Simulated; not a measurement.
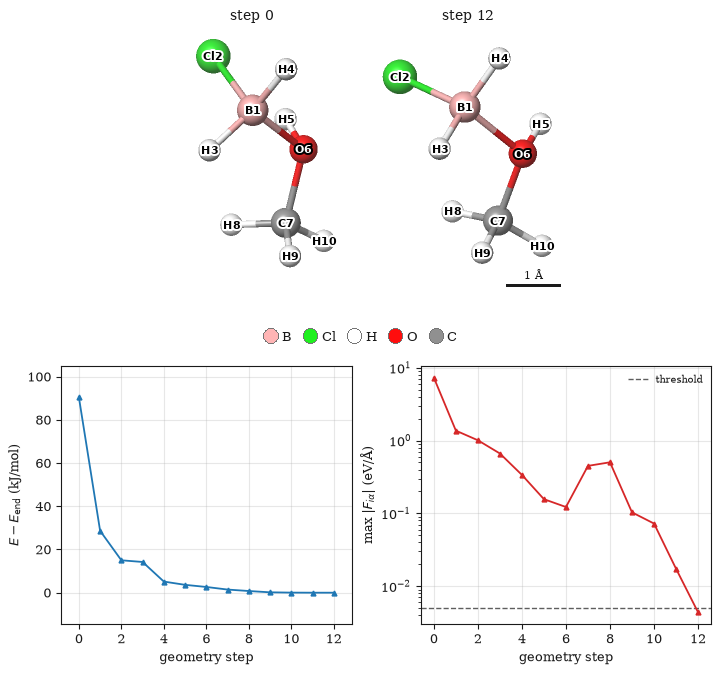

First and last geometry of a relaxation of CH6BClO (started from a transition state, displaced along its imaginary mode), with the history of the run. The picture is a ball-and-stick view, seen from a free direction.

Computed with RKS PBE0-D4/def2-TZVP.

Input file:
```yaml
crystal:
  periodic: [false, false, false]
  atoms:
    - {symbol: B, position_ang: [-0.798838, -0.300856, -0.973018]}
    - {symbol: Cl, position_ang: [-0.217790, 1.463815, -1.786274]}
    - {symbol: H, position_ang: [-0.053141, -1.205130, -1.254397]}
    - {symbol: H, position_ang: [-1.987563, -0.402500, -1.107760]}
    - {symbol: H, position_ang: [-0.327042, 1.065748, -0.039618]}
    - {symbol: O, position_ang: [-0.462460, 0.331229, 0.425297]}
    - {symbol: C, position_ang: [0.743861, -0.154248, 1.065037]}
    - {symbol: H, position_ang: [1.582573, 0.008008, 0.389780]}
    - {symbol: H, position_ang: [0.660671, -1.220063, 1.297492]}
    - {symbol: H, position_ang: [0.859731, 0.414099, 1.983460]}
basis:
  gaussian: {orbitals: def2-TZVP}
hamiltonian: {xc: pbe0, dispersion: d4}
relax: {f_tol: 0.005, max_steps: 200}
```

Did the run converge, and what did it change?

Answer. It converged. The energy falls by 90.5 kJ/mol in 12 geometry steps. Largest force component: 7.3 eV/Å at the start, 0.0044 eV/Å at the end. The largest moves after the best rigid fit, 0.74 Å, are those of Cl2 and H5. Largest moves by element: H 0.74 Å, Cl 0.73 Å, O 0.19 Å, C 0.11 Å, B 0.10 Å. Some distances before and after: Cl2–H5 1.795 → 2.787 Å, B1–Cl2 2.028 → 1.850 Å, H5–O6 0.880 → 0.967 Å, B1–O6 1.571 → 1.615 Å. Among the angles between lasting bonds that change: B1–O6–H5 84.2° → 106.9°, Cl2–B1–O6 86.9° → 105.0°, H3–B1–O6 112.2° → 103.9°. Among other motions, groups turn about B1–O6 by about 40°. The run took roughly 100 core-seconds on a shared host.

```json
{"step": "0", "E − E(0), kJ/mol": "0.00", "largest force component, eV/Å": "7.2970"}
{"step": "1", "E − E(0), kJ/mol": "-61.84", "largest force component, eV/Å": "1.3680"}
{"step": "2", "E − E(0), kJ/mol": "-75.48", "largest force component, eV/Å": "1.0090"}
{"step": "3", "E − E(0), kJ/mol": "-76.26", "largest force component, eV/Å": "0.6639"}
{"step": "4", "E − E(0), kJ/mol": "-85.34", "largest force component, eV/Å": "0.3374"}
{"step": "5", "E − E(0), kJ/mol": "-86.85", "largest force component, eV/Å": "0.1567"}
{"step": "6", "E − E(0), kJ/mol": "-87.83", "largest force component, eV/Å": "0.1223"}
{"step": "7", "E − E(0), kJ/mol": "-89.03", "largest force component, eV/Å": "0.4491"}
{"step": "8", "E − E(0), kJ/mol": "-89.71", "largest force component, eV/Å": "0.5029"}
{"step": "9", "E − E(0), kJ/mol": "-90.31", "largest force component, eV/Å": "0.1033"}
{"step": "10", "E − E(0), kJ/mol": "-90.45", "largest force component, eV/Å": "0.0725"}
{"step": "11", "E − E(0), kJ/mol": "-90.48", "largest force component, eV/Å": "0.0174"}
{"step": "12", "E − E(0), kJ/mol": "-90.49", "largest force component, eV/Å": "0.0044"}
```
